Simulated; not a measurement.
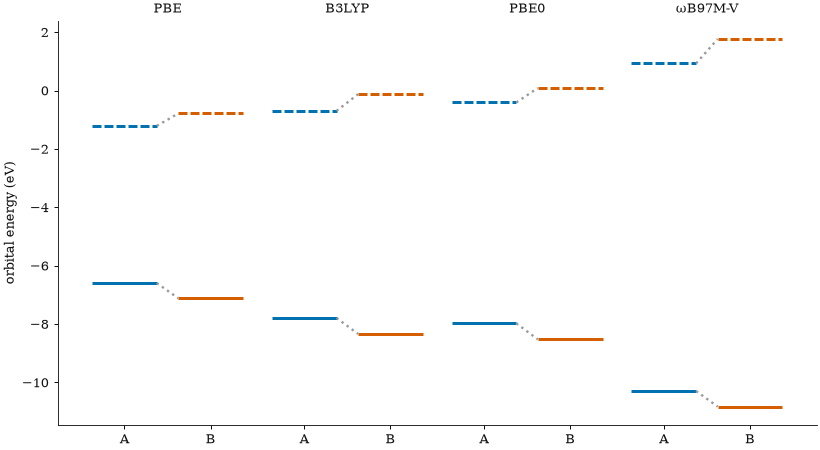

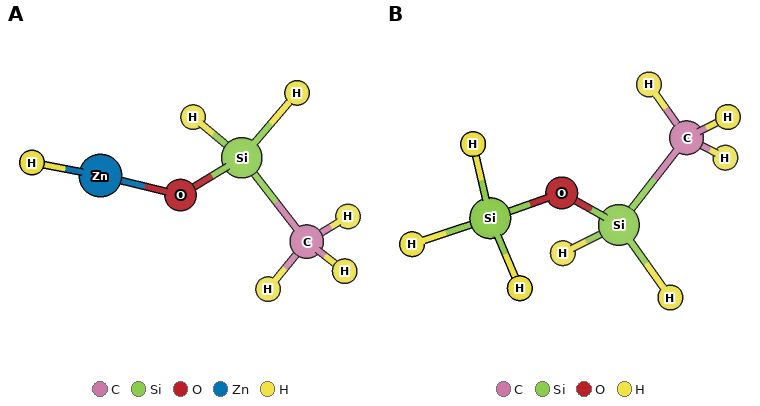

One change: A, CH₆OSiZn (SMILES C[SiH2][O][ZnH]), becomes B, CH₈OSi₂ (SMILES C[SiH2]O[SiH3]). ZnH on O is replaced by SiH₃. HOMO (solid) and LUMO (dashed) computed in def2-TZVPP at PBE0-D4/def2-TZVP geometries, both minima by their frequencies, gas phase. Empty levels above zero depend strongly on the basis.

Q: What does the change do to HOMO and LUMO?

A: PBE: the HOMO falls by 0.52 eV, the LUMO rises by 0.43 eV, and the separation goes from 5.38 to 6.33 eV. B3LYP: the HOMO falls by 0.55 eV, the LUMO rises by 0.57 eV, and the separation goes from 7.09 to 8.21 eV. PBE0: the HOMO falls by 0.55 eV, the LUMO rises by 0.49 eV, and the separation goes from 7.57 to 8.61 eV. ωB97M-V: the HOMO falls by 0.53 eV, the LUMO rises by 0.84 eV, and the separation goes from 11.22 to 12.59 eV.

Q: Do the functionals agree on the effect?

A: They agree on the direction for both levels; the HOMO shift lies between −0.55 and −0.52 eV and the LUMO shift between 0.43 and 0.84 eV, while the separations themselves differ by up to 6.3 eV between functionals.

Known limits of this run: one conformer of each flexible molecule.
